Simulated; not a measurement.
**ScSnB in the AlB2 type: lattice stability ahead of a resistivity run**

The plan: relax ScSnB in the AlB2 type, check its phonons, and, if the lattice is stable, compute its Eliashberg function and ρ(T).

Main program and level: unnamed code; DFT PBEsol, scalar-relativistic, plane waves, PAW; PAW set soft_1.

The structure was built from a prototype and need not be the compound's stable phase.

## Step 1: The starting structure

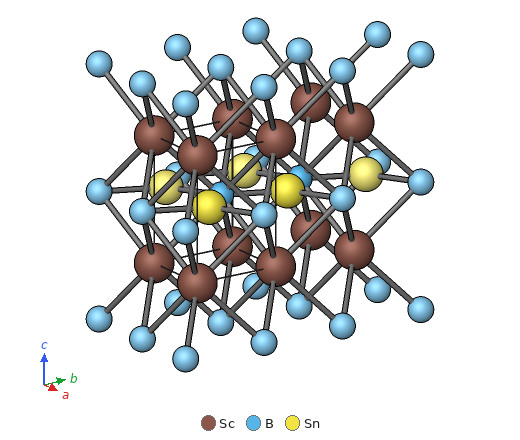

Start, viewed slightly off an axis; scandium brown, boron blue, tin yellow. 1×2×1 cells are drawn. Some periodic images of atoms are drawn too.

## Step 2: Rough relaxation

The start is far from rest, so a relaxation with loose thresholds does the first part.

input.yaml

```yaml
crystal:
  lattice:
    - [4.01901, 0.0, 0.0]
    - [-2.00951, 3.48057, 0.0]
    - [0.0, 0.0, 4.21996]
  atoms:
    - { symbol: Sc, position: [0.0, 0.0, 0.0] }
    - { symbol: B, position: [0.33333333, 0.66666667, 0.5] }
    - { symbol: Sn, position: [0.66666667, 0.33333333, 0.5] }
kpoints:
  mp_grid: { grid: [6, 6, 6] }
hamiltonian:
  xc: pbesol
  pseudopotentials: { kind: paw, paw: { folder: soft_1 }, xc_functional: pbe }
scf:
  occupations: { method: gaussian, width: 0.1 }
output:
  forces: true
  stress: true
  eigenvalues: true
relax:
  adjacent_minimum: "off"
  f_tol: 0.05
  max_steps: 80
  cell: { stress_tol: 0.5 }
```

Run with:

```sh
$ dft run input.yaml --threads 4 --pin off --max-ram 12288MiB --backend cpu --events-out ev --progress --plain --runs-dir out
```

Numbers of over 12 decimals in the logs are rounded to 6 here.

Log:

```text
The last accepted step is kept in <dir> (removed where the run ends without a failure and the disk answers)
Engine: dft, aarch64-unknown-linux-gnu
Pseudopotentials: kind: paw
Pseudopotential: Sc, paw, valence charge 11, recommended cutoff 420 eV (normal), soft_1/Sc.paw
Pseudopotential: B, paw, valence charge 3, recommended cutoff 420 eV (normal), soft_1/B.paw
Pseudopotential: Sn, paw, valence charge 14, recommended cutoff 420 eV (normal), soft_1/Sn.paw
Functional definition: PBEsol
  exchange = pbesol_x
  correlation = pbesol_c
Crystal: 3 atoms, lattice volume = 59.031 Å³
Basis set: ecut = 420 eV, 1167 PW (Γ), exchange–correlation on 54×54×60 points (8 copies of the dense FFT grid, shifted against one another)
Bands: 18, of which v1, the nominal top of the filled ones, is band 14 counted from 1 (13 counted from 0)
Symmetry: 12 space group operations
Space group: P-6m2 (ITA 187), of the structure as read, at distance tolerance 3.9e-5 Å
k-points: 28 of 216 (time reversal used)
Non-local potential: Sc, projectors of the file, l = 0: 3, l = 1: 2, l = 2: 3, l = 3: 1
Non-local potential: B, projectors of the file, l = 0: 2, l = 1: 2, l = 2: 1
Non-local potential: Sn, projectors of the file, l = 0: 2, l = 1: 2, l = 2: 2, l = 3: 1
PAW form: soft (Blöchl's): semilocal exchange-correlation on the pseudo side does not see the compensation charge
PAW frozen core: Sc, regenerated for the run's functional, and the local potential with it (the file was generated under x = pbe(κ = 0.804, μ = 0.219515), c = pbe(β = 0.066725))
PAW frozen core: B, regenerated for the run's functional, and the local potential with it (the file was generated under x = pbe(κ = 0.804, μ = 0.219515), c = pbe(β = 0.066725))
PAW frozen core: Sn, regenerated for the run's functional, and the local potential with it (the file was generated under x = pbe(κ = 0.804, μ = 0.219515), c = pbe(β = 0.066725))
PAW one-centre angular grid: Sc, 590 points (default); XC on 64 Gauss nodes
PAW one-centre angular grid: B, 110 points (default); XC on 64 Gauss nodes
PAW one-centre angular grid: Sn, 590 points (default); XC on 64 Gauss nodes
Initial density: superposition of atomic densities (chi_scale 0.1, normalization cell, long waves kept (reshape's long-wave potential 0.00 eV rms))
Initial wavefunctions: pseudopotential atomic-orbital guess
Functional: x = pbesol(κ = 0.804, μ = 0.123457), c = pbesol(β = 0.046)
SCF iter   1: F=—  HF=-8213.980247 eV  |F-HF|=—  |Δ(HF+E_count)|=         —  Δρ=3.61e-2  dr2=1.37e0  ethr=3.10e-3  ⟨swp⟩=5.9  Hψ=2474  notcnv=0
preconditioner: auto → Resta (q_TF=auto, 2.409 Å⁻¹)  ε∞=3.6  [insulator: Δε(μ)=0.207 eV  Ē_g=13.282 eV  σ=0.100 eV  W_gap=0.79  n_scr=20 (ndim 8)  ℏωp=21.6 eV  f_vac=0.000  D(μ)=0.69/eV (n_scr^D=0)  ε∞_Penn≈3.6]
SCF iter   2: F=—  HF=-8213.552193 eV  |F-HF|=—  |Δ(HF+E_count)|=   4.28e-1  Δρ=1.46e-2  dr2=1.45e-1  ethr=3.10e-3  ⟨swp⟩=2.4  Hψ=1117  notcnv=0
SCF iter   3: F=—  HF=-8213.521685 eV  |F-HF|=—  |Δ(HF+E_count)|=   3.05e-2  Δρ=5.42e-3  dr2=1.33e-2  ethr=5.18e-4  ⟨swp⟩=2.0  Hψ=751  notcnv=0
SCF iter   4: F=—  HF=-8213.520741 eV  |F-HF|=—  |Δ(HF+E_count)|=   9.44e-4  Δρ=2.09e-3  dr2=5.43e-3  ethr=4.76e-5  ⟨swp⟩=2.0  Hψ=641  notcnv=0
SCF iter   5: F=—  HF=-8213.519813 eV  |F-HF|=—  |Δ(HF+E_count)|=   9.28e-4  Δρ=4.83e-4  dr2=1.17e-4  ethr=1.94e-5  ⟨swp⟩=2.1  Hψ=612  notcnv=0
SCF iter   6: F=—  HF=-8213.519805 eV  |F-HF|=—  |Δ(HF+E_count)|=   7.89e-6  Δρ=8.33e-5  dr2=3.91e-6  ethr=4.19e-7  ⟨swp⟩=2.1  Hψ=851  notcnv=0
SCF iter   7: F=—  HF=-8213.519795 eV  |F-HF|=—  |Δ(HF+E_count)|=   1.00e-5  Δρ=1.67e-5  dr2=1.73e-7  ethr=1.40e-8  ⟨swp⟩=3.0  Hψ=827  notcnv=0
SCF iter   8: F=-8213.519795 eV  HF=-8213.519795 eV  |F-HF|=3.52e-9  |Δ(HF+E_count)|=   1.71e-8  Δρ=3.83e-6  dr2=8.11e-9  ethr=3.57e-10  ⟨swp⟩=5.8  Hψ=2185  notcnv=0
SCF 1 converged in 8 iterations: F = -8213.519795 eV  dr2 = 8.11e-9
  greatest PAW one-centre occupation: 0.998 electrons in one spin orbital (limit 2), on the Sc atom at site 0 (counted from 0), in its partial waves of l = 0
relax step   1: F+E_penalty+E_count = -8213.51979535 eV  Δ(F+E_penalty+E_count) = +0.000e0 eV  max|allowed force component| = 1.095e-16 eV/Å  Δτ_max = 0.0000 Å  P = -12.940 GPa  Ω = 59.031 Å³  (8 SCF iters, dr2 threshold 1.00e-7 eV, accepted)
Crystal: 3 atoms, lattice volume = 51.947 Å³
Basis set: ecut = 420 eV, 1033 PW (Γ), exchange–correlation on 54×54×60 points (8 copies of the dense FFT grid, shifted against one another)
Initial density: handed on by an earlier stage of this run
Initial wavefunctions: those handed on with the density
iter 1 solved again at ethr=2.22e-4 eV; its pass at ethr=3.10e-3 eV (dr2=6.23e-2 eV) is discarded
SCF iter   1: F=—  HF=-8213.958837 eV  |F-HF|=—  |Δ(HF+E_count)|=         —  Δρ=8.19e-3  dr2=6.51e-2  ethr=2.22e-4  ⟨swp⟩=1.0  Hψ=3176  notcnv=0
preconditioner: auto → Kerker (q_TF=auto, 2.461 Å⁻¹)  [metal: Δε(μ)=0.100 eV  Ē_g=14.833 eV  σ=0.100 eV  W_gap=0.47  n_scr=20 (ndim 8)  ℏωp=23.0 eV  f_vac=0.000  D(μ)=0.56/eV (n_scr^D=0)]
SCF iter   2: F=—  HF=-8213.942439 eV  |F-HF|=—  |Δ(HF+E_count)|=   1.64e-2  Δρ=4.07e-3  dr2=1.63e-2  ethr=2.22e-4  ⟨swp⟩=2.0  Hψ=619  notcnv=0
preconditioner: auto → Resta (q_TF=auto, 2.461 Å⁻¹)  ε∞=3.4  [insulator: Δε(μ)=0.115 eV  Ē_g=14.928 eV  σ=0.100 eV  W_gap=0.54  n_scr=20 (ndim 8)  ℏωp=23.0 eV  f_vac=0.000  D(μ)=0.55/eV (n_scr^D=0)  ε∞_Penn≈3.4]
SCF iter   3: F=—  HF=-8213.936851 eV  |F-HF|=—  |Δ(HF+E_count)|=   5.59e-3  Δρ=9.55e-4  dr2=5.42e-4  ethr=5.81e-5  ⟨swp⟩=2.0  Hψ=651  notcnv=0
SCF iter   4: F=—  HF=-8213.936758 eV  |F-HF|=—  |Δ(HF+E_count)|=   9.30e-5  Δρ=4.21e-4  dr2=1.63e-4  ethr=1.94e-6  ⟨swp⟩=2.0  Hψ=899  notcnv=0
SCF iter   5: F=—  HF=-8213.936720 eV  |F-HF|=—  |Δ(HF+E_count)|=   3.77e-5  Δρ=6.36e-5  dr2=1.67e-6  ethr=5.81e-7  ⟨swp⟩=2.1  Hψ=625  notcnv=0
SCF iter   6: F=-8213.936720 eV  HF=-8213.936720 eV  |F-HF|=1.80e-8  |Δ(HF+E_count)|=   1.04e-7  Δρ=1.74e-5  dr2=1.29e-7  ethr=1.07e-9  ⟨swp⟩=7.1  Hψ=2473  notcnv=0
SCF 2 converged in 6 iterations: F = -8213.936720 eV  dr2 = 1.29e-7
relax step   2: F+E_penalty+E_count = -8213.93672026 eV  Δ(F+E_penalty+E_count) = -4.169e-1 eV  max|allowed force component| = 7.710e-17 eV/Å  Δτ_max = 0.0000 Å  P = -4.611 GPa  Ω = 51.947 Å³  energy of the carried Pulay correction = +1.119e-3 eV  (6 SCF iters, dr2 threshold 3.00e-7 eV, accepted)
Crystal: 3 atoms, lattice volume = 48.462 Å³
Basis set: ecut = 420 eV, 913 PW (Γ), exchange–correlation on 54×54×60 points (8 copies of the dense FFT grid, shifted against one another)
iter 1 solved again at ethr=6.05e-5 eV; its pass at ethr=3.10e-3 eV (dr2=1.69e-2 eV) is discarded
SCF iter   1: F=—  HF=-8214.007933 eV  |F-HF|=—  |Δ(HF+E_count)|=         —  Δρ=4.33e-3  dr2=1.80e-2  ethr=6.05e-5  ⟨swp⟩=1.1  Hψ=3183  notcnv=0
preconditioner: auto → none  [metal: Δε(μ)=0.028 eV  Ē_g=15.182 eV  σ=0.100 eV  W_gap=0.16  n_scr=8 (ndim 8)  ℏωp=23.9 eV  f_vac=0.000  D(μ)=0.40/eV (n_scr^D=0)]
SCF iter   2: F=—  HF=-8214.001436 eV  |F-HF|=—  |Δ(HF+E_count)|=   6.50e-3  Δρ=1.45e-3  dr2=5.30e-4  ethr=6.05e-5  ⟨swp⟩=2.4  Hψ=880  notcnv=0
SCF iter   3: F=—  HF=-8214.001239 eV  |F-HF|=—  |Δ(HF+E_count)|=   1.97e-4  Δρ=5.20e-4  dr2=7.19e-5  ethr=1.89e-6  ⟨swp⟩=2.0  Hψ=873  notcnv=0
SCF iter   4: F=—  HF=-8214.001222 eV  |F-HF|=—  |Δ(HF+E_count)|=   1.71e-5  Δρ=1.04e-4  dr2=2.21e-6  ethr=2.57e-7  ⟨swp⟩=2.0  Hψ=642  notcnv=0
iter 5 did not close the SCF: its close was put off for the readings that it lacked (scf_convergence_deferred on its scf_iter line)
SCF iter   5: F=-8214.001223 eV  HF=-8214.001223 eV  |F-HF|=5.43e-8  |Δ(HF+E_count)|=   9.90e-7  Δρ=1.72e-5  dr2=1.20e-7  ethr=7.89e-9  ⟨swp⟩=2.8  Hψ=802  notcnv=0
SCF iter   6: F=-8214.001223 eV  HF=-8214.001223 eV  |F-HF|=4.49e-10  |Δ(HF+E_count)|=   1.59e-9  Δρ=2.75e-6  dr2=2.75e-9  ethr=4.29e-10  ⟨swp⟩=2.9  Hψ=1895  notcnv=0
SCF 3 converged in 6 iterations: F = -8214.001223 eV  dr2 = 2.75e-9
relax step   3: F+E_penalty+E_count = -8214.00122339 eV  Δ(F+E_penalty+E_count) = -6.450e-2 eV  max|allowed force component| = 1.234e-16 eV/Å  Δτ_max = 0.0000 Å  P = +1.173 GPa  Ω = 48.462 Å³  energy of the carried Pulay correction = +1.738e-3 eV  (6 SCF iters, dr2 threshold 3.00e-7 eV, accepted)
[...]
relax step   4: F+E_penalty+E_count = -8214.00351327 eV  Δ(F+E_penalty+E_count) = -2.290e-3 eV  max|allowed force component| = 1.696e-16 eV/Å  Δτ_max = 0.0000 Å  P = -0.075 GPa  Ω = 48.872 Å³  energy of the carried Pulay correction = +1.668e-3 eV  (6 SCF iters, dr2 threshold 3.00e-7 eV, accepted)
Basis set: ecut = 420 eV, 949 PW (Γ), exchange–correlation on 54×54×54 points (8 copies of the dense FFT grid, shifted against one another)
Initial wavefunctions: pseudopotential atomic-orbital guess (no wavefunctions were taken with the density)
iter 1 solved again at ethr=1.16e-7 eV; its pass at ethr=3.10e-3 eV (dr2=3.24e-5 eV) is discarded
SCF iter   1: F=—  HF=-8214.002744 eV  |F-HF|=—  |Δ(HF+E_count)|=         —  Δρ=1.01e-4  dr2=5.96e-7  ethr=1.16e-7  ⟨swp⟩=3.0  Hψ=3835  notcnv=0
preconditioner: auto → none  [metal: Δε(μ)=0.049 eV  Ē_g=15.282 eV  σ=0.100 eV  W_gap=0.26  n_scr=8 (ndim 8)  ℏωp=23.8 eV  f_vac=0.000  D(μ)=0.39/eV (n_scr^D=0)]
SCF iter   2: F=—  HF=-8214.002734 eV  |F-HF|=—  |Δ(HF+E_count)|=   9.54e-6  Δρ=4.99e-5  dr2=1.46e-7  ethr=2.13e-9  ⟨swp⟩=2.0  Hψ=750  notcnv=0
SCF iter   3: F=—  HF=-8214.002735 eV  |F-HF|=—  |Δ(HF+E_count)|=   4.11e-7  Δρ=8.32e-6  dr2=1.32e-8  ethr=5.21e-10  ⟨swp⟩=2.0  Hψ=639  notcnv=0
iter 4 did not close the SCF: its close was put off for the readings that it lacked (scf_convergence_deferred on its scf_iter line)
SCF iter   4: F=-8214.002735 eV  HF=-8214.002735 eV  |F-HF|=3.64e-12  |Δ(HF+E_count)|=   6.01e-9  Δρ=1.30e-6  dr2=3.22e-10  ethr=4.71e-11  ⟨swp⟩=2.0  Hψ=786  notcnv=0
iter 5 did not close the SCF: its close was put off for the readings that it lacked (scf_convergence_deferred on its scf_iter line)
SCF iter   5: F=-8214.002735 eV  HF=-8214.002735 eV  |F-HF|=3.64e-12  |Δ(HF+E_count)|=  1.27e-10  Δρ=3.30e-7  dr2=2.39e-11  ethr=1.15e-12  ⟨swp⟩=2.0  Hψ=899  notcnv=0
SCF iter   6: F=-8214.002735 eV  HF=-8214.002735 eV  |F-HF|=3.64e-12  |Δ(HF+E_count)|=  1.09e-11  Δρ=4.88e-8  dr2=6.17e-13  ethr=1.00e-12  ⟨swp⟩=1.4  Hψ=1133  notcnv=0
SCF 5 converged in 6 iterations: F = -8214.002735 eV  dr2 = 6.17e-13
relax step   5: F+E_penalty+E_count = -8214.00273467 eV  Δ(F+E_penalty+E_count) = +7.786e-4 eV  max|allowed force component| = 1.280e-16 eV/Å  Δτ_max = 0.0000 Å  P = -0.096 GPa  Ω = 48.872 Å³  stress off target by 1.42e-1 GPa  SCF on the basis re-selected at this cell (its energy is not comparable with the rows above)  (6 SCF iters)
basis re-selected at this cell: Δ(F+E_penalty+E_count) = +7.786e-4 eV, ΔP = -0.021 GPa vs the last step (what re-selecting the basis moved, of the pressure what is left beyond the Pulay correction that the steps carried, after the strain that the cell walked since its last selection, with what the two solves' SCF thresholds leave and, on support functions, any second-order correction that the steps lacked; it is no measure of the basis error at this ecutwfc). The dense FFT grid was sized anew with the basis: this SCF ran on 27×27×27 points, the steps before it on 27×27×30, so part of this shift can come from that change (see relax.cell in the input reference). [rest of the remark cut]
SCF converged after 6 iterations
Free energy (F): -8214.002735 eV
Harris-Foulkes:  -8214.002735 eV  (|F-HF|=3.64e-12)
Internal energy: -8214.000766 eV  (E = F + TS)
E sigma→0 (E₀):  -8214.001750 eV
Entropy (-TS):   -0.001969 eV (-0.656 meV/atom)
Fermi energy:    13.071090 eV
--- Per-component energies (eV) ---
  E_band       = -174.127757
  E_kinetic    = 427.569214
  E_local      = -1710.783489  (includes V_loc(G=0)·N_el)
  E_nonlocal   = 299.250253
  E_hartree    = 768.605844
  E_xc         = -243.653063
  E_vxc        = -225.872342  (∫ρ·V_xc dr)
  E_paw        = -5339.642463  (= ΣΔE_a)
  E_vpaw       = -501.503415  (= ΣTr[D̂ρ^β])
  E_aug_tail   = 0.000337  (compensation charges beyond the density's cutoff)
  E_ewald      = -2415.775974
  E_core_change = 0.428576  (= ΣΔE_core)
  E_smearing   = -0.001969  (= −TS)
  E_closure    = -0.000000  (closes the sum)
  Σ components = -8214.002735   (vs F -8214.002735, Δ=0.00e0)
--- Forces (eV/Å), atoms counted from 1 ---
  atom   1  Sc    -0.00000000     0.00000000    -0.00000000
  atom   2  B      0.00000000     0.00000000    -0.00000000
  atom   3  Sn    -0.00000000    -0.00000000     0.00000000
  max |Σ_I F_I| component: 6.01e-17 eV/Å
--- Stress (GPa, compression-positive) ---
       -0.142060       0.000000       0.000000
        0.000000      -0.142060      -0.000000
        0.000000      -0.000000      -0.004299
  P = ⅓ Tr σ = -0.0961 GPa (-0.961 kbar)
--- Band table (eV; the first three rows and the last of 28) ---
  k-point 0: bands = [... 10 lower, 10.5809, 10.5809, 10.9212, 11.9954, 13.5809, 14.6442, 14.6442, 15.1664]
  k-point 1: bands = [... 10 lower, 9.3042, 10.7951, 10.7951, 13.1131, 13.7824, 13.7824, 13.8395, 15.3519]
  k-point 2: bands = [... 10 lower, 7.4596, 11.3510, 11.3510, 13.0641, 13.0641, 14.2246, 14.4630, 14.4853]
  k-point 27: bands = [... 10 lower, 5.0260, 7.7730, 9.7447, 10.3450, 15.2431, 15.2774, 15.5805, 15.9419]
--- Relaxed structure (4 steps of the walk, 4 accepted, 1 SCFs on fresh bases) ---
  F+E_penalty+E_count = -8214.00273467 eV   max|allowed force component| = 1.280e-16 eV/Å   (the final SCF, on the basis selected at the relaxed cell)
  cell:  # Å, volume = 48.8722 Å³
    - [3.854178, 2.7683547928420036e-6, 0.0]
    - [-1.927091, 3.337815, 0.0]
    - [0.0, 0.0, 3.798990]
  atoms:
    - { symbol: Sc, position: [0, 0, 0.0] }
    - { symbol: B, position: [0.333333, 0.666667, 0.5] }
    - { symbol: Sn, position: [0.666667, 0.333333, 0.5] }
```

It took 5.2 s on 4 threads of Arm Neoverse V1, shared host; peak memory 0.39 GiB; 18 s of CPU time.

Relaxation path:

| step | energy less that of the first step (eV) | largest force component (eV/Å) | pressure (GPa) | volume (Å³) |
| --- | --- | --- | --- | --- |
| 1 | 0.0000 | 0.0000 | -12.94 | 59.03 |
| 2 | -0.4169 | 0.0000 | -4.61 | 51.95 |
| 3 | -0.4814 | 0.0000 | 1.17 | 48.46 |
| 4 | -0.4837 | 0.0000 | -0.08 | 48.87 |
| 5* | -0.4829 | 0.0000 | -0.10 | 48.87 |

Relaxation steps marked * repeat the geometry before them on a plane-wave basis chosen anew for their cell, so energy and pressure can jump there.

Forces are held to the 12 operations that the run works with; a distortion that breaks them can't arise in this run.

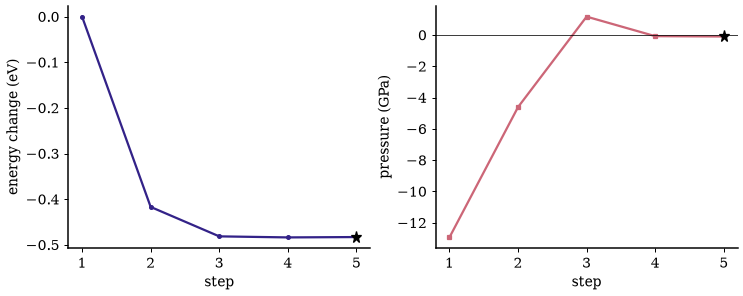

Energy and pressure along the relaxation. Stars mark steps on a basis chosen anew.

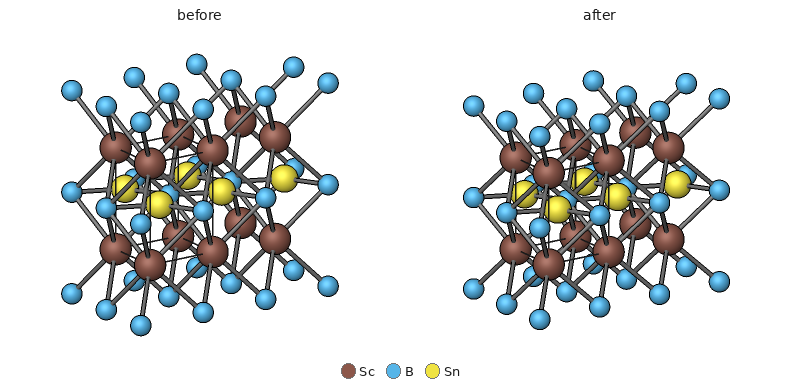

Before and after, at one scale.

| conventional cell, symmetrised | before | after | change |
| --- | --- | --- | --- |
| a (Å) | 4.019 | 3.854 | -4.1 % |
| b (Å) | 4.019 | 3.854 | -4.1 % |
| c (Å) | 4.220 | 3.799 | -10.0 % |
| volume (Å³/atom) | 19.68 | 16.29 | -17.2 % |

The relaxed structure:

```cif
data_structure
_symmetry_space_group_name_H-M 'P 1'
_symmetry_Int_Tables_number 1
_cell_length_a 3.8542
_cell_length_b 3.8542
_cell_length_c 3.7990
_cell_angle_alpha 90.000
_cell_angle_beta 90.000
_cell_angle_gamma 120.000
_cell_volume 48.87
loop_
_atom_site_label
_atom_site_type_symbol
_atom_site_fract_x
_atom_site_fract_y
_atom_site_fract_z
_atom_site_occupancy
Sc1 Sc 0.00000 0.00000 0.00000 1
B2 B 0.33333 0.66667 0.50000 1
Sn3 Sn 0.66667 0.33333 0.50000 1
```

Numbers from this step:

| Quantity | Value |
| --- | --- |
| pressure | -0.09614 GPa |
| volume per atom | 16.29 Å³/atom |
| metallic on mesh | yes |
| gap on the k-mesh | 0 eV |

The largest force is now zero by symmetry and the largest stress component 0.14 GPa.

## Step 3: Relaxing cell and atoms

The structure is brought to rest under this functional.

input.yaml, the sections that differ from step 2:

```yaml
crystal:
  lattice:
    - [3.854178154, 2.7684e-06, 0.0]
    - [-1.9270914745, 3.3378148079, 0.0]
    - [0.0, 0.0, 3.798989639]
  atoms:
    - { symbol: Sc, position: [0.0, 0.0, 0.0] }
    - { symbol: B, position: [0.3333333333, 0.6666666667, 0.5] }
    - { symbol: Sn, position: [0.6666666667, 0.3333333333, 0.5] }
kpoints:
  mp_grid: { grid: [9, 9, 8] }
relax:
  adjacent_minimum: "off"
  f_tol: 0.005
  max_steps: 80
  cell: { stress_tol: 0.05 }
# hamiltonian, scf, output: as in step 2
```

Log:

```text
[the first part of the log is left out]
  E_paw        = -5339.647075  (= ΣΔE_a)
  E_vpaw       = -501.516675  (= ΣTr[D̂ρ^β])
  E_aug_tail   = 0.000342  (compensation charges beyond the density's cutoff)
  E_ewald      = -2413.549936
  E_core_change = 0.428576  (= ΣΔE_core)
  E_smearing   = -0.001633  (= −TS)
  E_closure    = 0.000000  (closes the sum)
  Σ components = -8214.011260   (vs F -8214.011260, Δ=0.00e0)
[...]
--- Stress (GPa, compression-positive) ---
       -0.010283       0.000000      -0.000000
        0.000000      -0.010283      -0.000000
       -0.000000      -0.000000       0.002722
  P = ⅓ Tr σ = -0.0059 GPa (-0.059 kbar)
--- Band table (eV; the first three rows and the last of 60) ---
[...]
--- Relaxed structure (4 steps of the walk, 4 accepted, 1 SCFs on fresh bases) ---
[...]
cell:  # Å, volume = 48.9893 Å³
    - [3.843864, 2.760988800830883e-6, 0.0]
    - [-1.921934, 3.328883, 0.0]
    - [0.0, 0.0, 3.828556]
  atoms:
    - { symbol: Sc, position: [0, 0, 0.0] }
    - { symbol: B, position: [0.333333, 0.666667, 0.500000] }
    - { symbol: Sn, position: [0.666667, 0.333333, 0.500000] }
```

The job ended after 8.9 s (4 threads; peak memory 0.42 GiB; 33 s of CPU time).

The steps of the relaxation:

| step | energy less that of the first step (eV) | largest force component (eV/Å) | pressure (GPa) | volume (Å³) |
| --- | --- | --- | --- | --- |
| 1 | 0.0000 | 0.0000 | -0.08 | 48.87 |
| 2 | -0.0007 | 0.0000 | -0.40 | 49.25 |
| 3 | -0.0015 | 0.0000 | -0.06 | 49.01 |
| 4 | -0.0015 | 0.0000 | -0.01 | 48.99 |
| 5 | -0.0016 | 0.0000 | -0.01 | 48.99 |

The log counts 1 steps on a newly chosen plane-wave basis, not all of them marked here; energy and pressure can jump at such steps.

| conventional cell, symmetrised | before | after | change |
| --- | --- | --- | --- |
| a (Å) | 3.854 | 3.844 | -0.3 % |
| b (Å) | 3.854 | 3.844 | -0.3 % |
| c (Å) | 3.799 | 3.829 | +0.8 % |
| volume (Å³/atom) | 16.29 | 16.33 | +0.2 % |

The relaxed structure:

```xyz
3
Lattice="3.8439 0.0000 0.0000 -1.9219 3.3289 0.0000 0.0000 0.0000 3.8286" Properties=species:S:1:pos:R:3 pbc="T T T"
Sc    0.0000    0.0000    0.0000
B     0.0000    2.2193    1.9143
Sn    1.9219    1.1096    1.9143
```

This step gave:

* pressure: -0.005948 GPa
* volume per atom: 16.33 Å³/atom

The largest force is now zero by symmetry and the largest stress component 0.010 GPa.

[end of part 1 of 3]

[Logs are printed without paths, hosts, clocks, repeated set-up lines and the standing remarks that a program may print on its own settings, such as how far it seeks lower states.]

[Hosts, paths, dates, database ids (printed as entryN), source tags and the programs' standing remarks are cut or masked in the printed files.]
